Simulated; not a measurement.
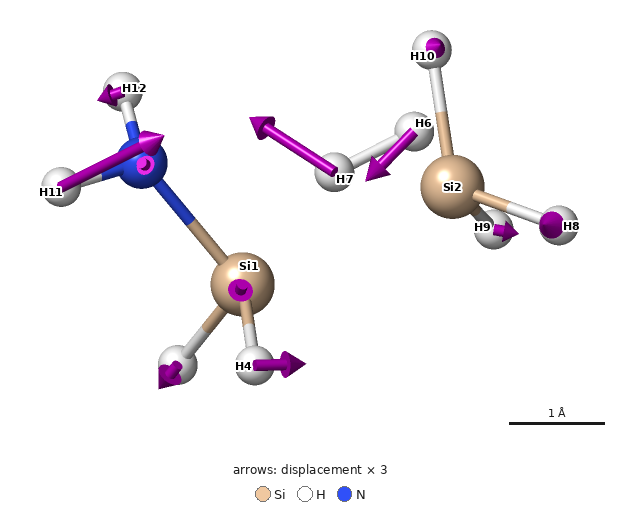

This is a constrained relaxation of Si2NH9. The starting structure is drawn; purple arrows show the displacements, magnified 3 times. The two geometries are superimposed by the best rigid fit.

A ball-and-stick model, seen at a tilt.

The reaction that was planned forms Si1–H7, Si2–H6 and breaks Si1–Si2, H6–H7 (atoms numbered from 1 in input order).

The calculation used RKS PBE0-D4/def2-SVP.

Input file:
```yaml
crystal:
  periodic: [false, false, false]
  atoms:
    - {symbol: Si, position_ang: [-0.939500, 0.441100, -0.311100]}
    - {symbol: Si, position_ang: [0.384600, -1.630700, 0.496300]}
    - {symbol: H, position_ang: [-1.951700, 0.120600, -1.341000]}
    - {symbol: H, position_ang: [-1.682200, 1.164900, 0.735500]}
    - {symbol: N, position_ang: [0.174500, 1.628200, -0.928300]}
    - {symbol: H, position_ang: [1.000200, -0.043900, 1.306900]}
    - {symbol: H, position_ang: [0.454000, 0.668300, 0.936600]}
    - {symbol: H, position_ang: [0.225700, -1.799400, 1.943500]}
    - {symbol: H, position_ang: [-0.070600, -2.936300, -0.039900]}
    - {symbol: H, position_ang: [1.753600, -1.502000, -0.007600]}
    - {symbol: H, position_ang: [-0.186000, 2.541000, -1.159100]}
    - {symbol: H, position_ang: [0.837100, 1.348100, -1.631800]}
basis:
  gaussian: {orbitals: def2-SVP}
hamiltonian: {xc: pbe0, dispersion: d4}
relax: {f_tol: 0.08, max_steps: 120, escape_saddle: false, constraints: [{distance: [0, 6]}, {distance: [1, 5]}, {distance: [0, 1]}, {distance: [5, 6]}]}
```

> Which element moves most?

Hydrogen: up to 0.52 Å, against 0.12 Å for silicon.

> What happened in the run?

The largest move after the best rigid fit is that of H11, 0.52 Å. Largest moves by element: H 0.52 Å, Si 0.12 Å, N 0.07 Å. Near-neighbour distances that change, for instance: Si2–H8 1.466 → 1.497 Å, Si2–H10 1.464 → 1.496 Å, Si2–H9 1.483 → 1.511 Å, Si1–H3 1.479 → 1.503 Å. Bond angles that change, for instance: Si1–N5–H12 118.6° → 122.8°, H8–Si2–H10 116.8° → 112.7°, Si1–N5–H11 118.0° → 122.1°. The optimiser took 9 steps.

The PBE0-D4/def2-SVP run behind this (12 atoms in its input) took 11 s (wall time) on 4 threads (processor not recorded). The program was a development build.
